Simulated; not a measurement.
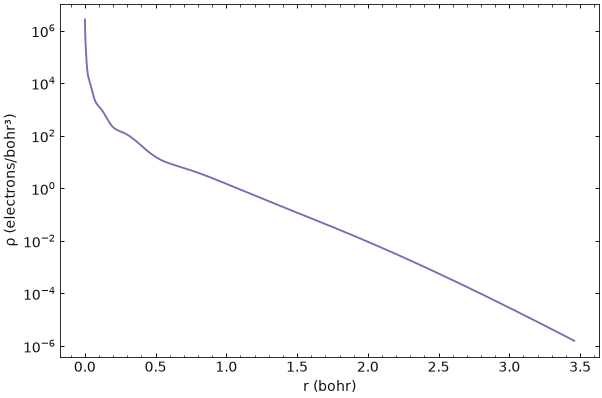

The uranium ion U¹²⁺ in the configuration [Xe] 4f14 5d10 6s2. Level of theory: scalar-relativistic Kohn-Sham, PBE, spin-polarised, spherical densities, point nucleus. Computed with the in-house radial solver.

The plot shows the electron density ρ(r) on a logarithmic scale.

Question: Read the plot.

Answer: The density falls from 2.6×10⁶ electrons/bohr³ at the inner end (r = 0.00055 bohr) to 0.001 at r = 2.40 bohr, a common measure of the size of an atom or ion. The highest occupied orbital, 6s (⟨r⟩ = 1.30 bohr, −205.8 eV), is also the most diffuse and sets the fall-off far out: over the last part drawn ln ρ falls by 6.2 per bohr, against 2√(−2ε) = 7.8 for the pure exponential. The steps in the slope mark the shells; the radial density has its minima at 0.017, 0.075 and 0.21 bohr.

The run behind this needed 0.42 s of wall time on one thread (processor not recorded).
